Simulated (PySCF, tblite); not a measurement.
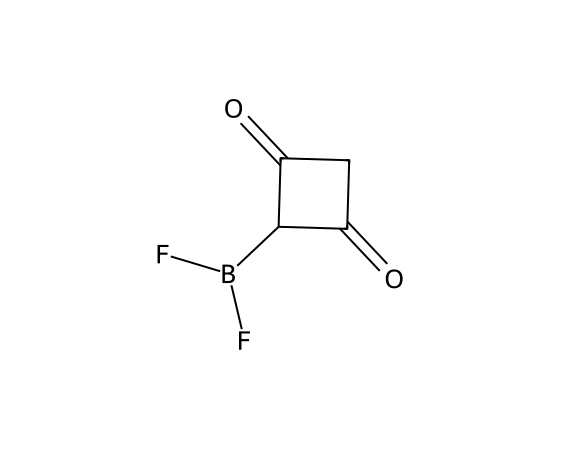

Skeletal drawing of a molecule.

**Give its SMILES.**

O=C1CC(=O)C1B(F)F

**What is the molecular formula?**

C4H3BF2O2.

**An optimisation with GFN2-xTB gave a structure of which point group?**

Cs. Other conformers may differ.

The parts below concern this one geometry. Atoms keep their numbers from picture to picture. The computed structure is the end point of a GFN2-xTB optimisation. A GFN2-xTB frequency run at this geometry shows a minimum.

**NMR shielding**

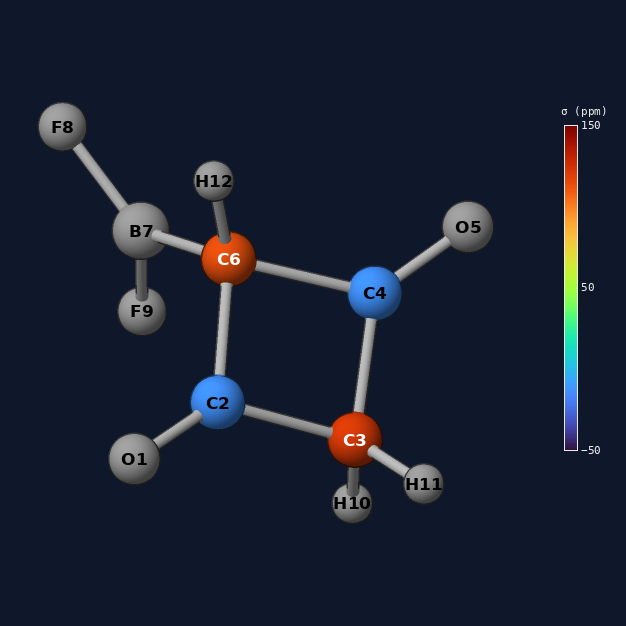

Atoms are coloured by their isotropic NMR shieldings (C only, the others grey). A GFN2-xTB frequency run at this geometry shows a minimum. Properties computed with GIAO PBE0/pcSseg-1 NMR shielding, non-relativistic, gas phase (PySCF 2.14.0).

Give the isotropic NMR shieldings of the C atoms atom by atom.

| atom | σ (ppm) |
| --- | --- |
| C2 | −12.0 |
| C3 | 120.1 |
| C4 | −12.0 |
| C6 | 113.2 |

**Bond orders**

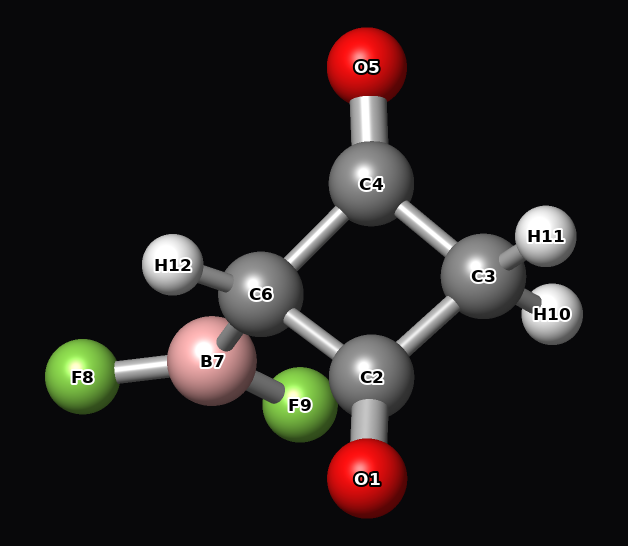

The thickness of each stick grows with its Mayer bond order. A GFN2-xTB frequency run at this geometry shows a minimum. Method: PBE0/pcSseg-1 (PySCF 2.14.0).

**Which bond has the highest Mayer bond order?**

O1–C2 and C4–O5, 2.08, at a length of 1.189 Å.

List the Mayer bond orders of C2–C3, C3–H10, C3–H11, O1–C2, C2–C6, C6–B7, C6–H12, B7–F8, B7–F9 (one bond of each equivalent set).

```json
{"bond": "C2–C3", "Mayer order": "0.96", "length (Å)": "1.516"}
{"bond": "C3–H10", "Mayer order": "0.90", "length (Å)": "1.090"}
{"bond": "C3–H11", "Mayer order": "0.91", "length (Å)": "1.089"}
{"bond": "O1–C2", "Mayer order": "2.08", "length (Å)": "1.189"}
{"bond": "C2–C6", "Mayer order": "0.92", "length (Å)": "1.536"}
{"bond": "C6–B7", "Mayer order": "0.87", "length (Å)": "1.582"}
{"bond": "C6–H12", "Mayer order": "0.91", "length (Å)": "1.091"}
{"bond": "B7–F8", "Mayer order": "1.15", "length (Å)": "1.309"}
{"bond": "B7–F9", "Mayer order": "1.13", "length (Å)": "1.314"}
```

**Excitation**

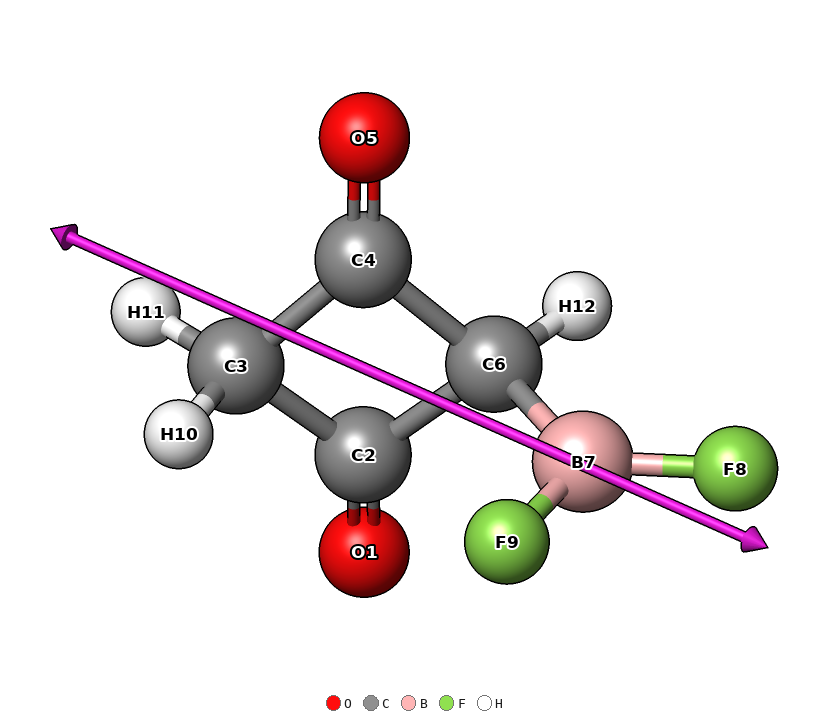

The double arrow shows the direction of the transition dipole to excited singlet state 5 (its length means nothing). A GFN2-xTB frequency run at this geometry shows a minimum. Method: TDDFT CAM-B3LYP/def2-SVPD, vertical, gas phase, core orbitals frozen in the response (PySCF 2.14.0).

**How is the transition polarised?**

Close to the long direction C3···F8.

**Give its energy, strength and character.**

6.76 eV (183 nm), oscillator strength 0.029, mainly HOMO → LUMO+3 (weight 0.79); transition dipole 1.06 D.

**Ring current**

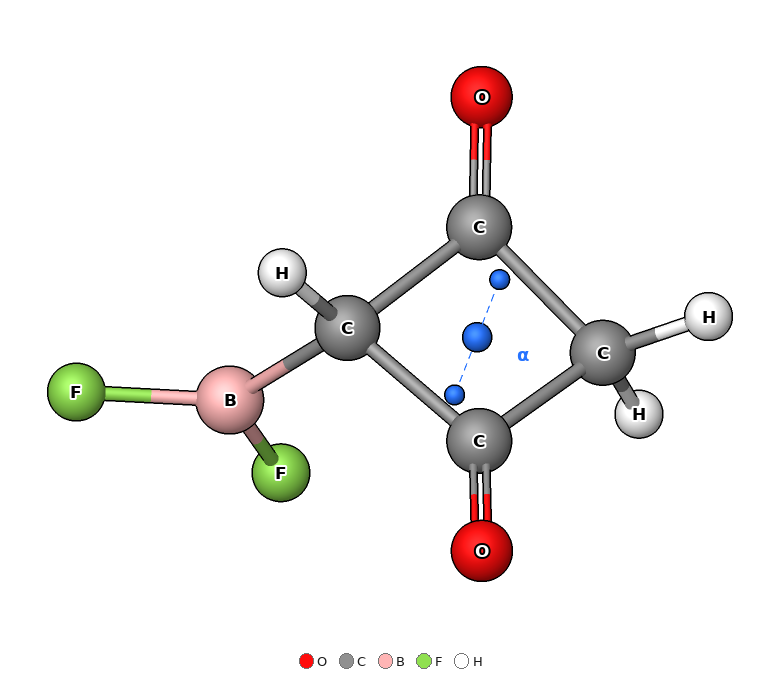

The small points mark where nucleus-independent chemical shifts (NICS) were computed: at the centre of each lettered ring and 1 Å above and below it. A GFN2-xTB frequency run at this geometry shows a minimum. Properties computed with GIAO PBE0/pcSseg-1 NMR shielding, non-relativistic, gas phase (PySCF 2.14.0).

Give NICS(0), NICS(1) and the out-of-plane component NICS(1)zz for each ring (means of the two sides).

```json
{"ring": "α", "members": "C4", "NICS(0)": "17.9", "NICS(1)": "0.2", "NICS(1)zz": "2.3"}
```

Values in ppm.

The geometry is semi-empirical. Around B such bond lengths and angles can be off by a tenth of an ångström or more and by several degrees, and values that hang on the shape move with them.

Wall time of the runs with 12 atoms in the input: PBE0/pcSseg-1 NMR shielding in PySCF, 23 s; TDDFT CAM-B3LYP/def2-SVPD in PySCF, 63 s. They ran on one thread of Arm Neoverse V1. Each time covers all that its run computed. The hosts were shared with other jobs, which can slow a run.
